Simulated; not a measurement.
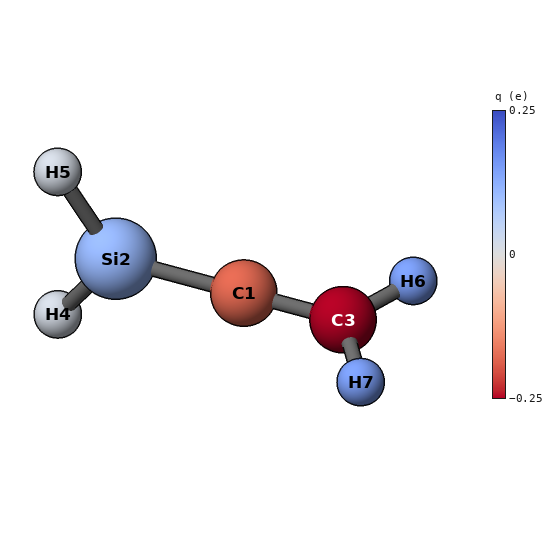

Atoms are coloured by their Mulliken charges. The computed structure is the end point of a PBE0-D4/def2-TZVP optimisation. No frequency run is at hand to confirm it as a minimum. Level of theory: RKS PBE0-D4/def2-TZVP.

### Which atom carries the highest charge (most positive or least negative)?

H6, H7 (0.15 e).

### And the lowest?

C3 (−0.25 e).

Give the Mulliken charges atom by atom.

```
atom  value (e)
  C1      −0.18
 Si2       0.11
  C3      −0.25
  H4       0.01
  H5       0.01
  H6       0.15
  H7       0.15
```

Mulliken values depend strongly on the basis set and can even reverse the polarity of a bond.

The PBE0-D4/def2-TZVP run behind this (7 atoms in its input) took 12 s of wall time on 2 threads of Arm Neoverse V1. The host was shared, and the program was a development build.
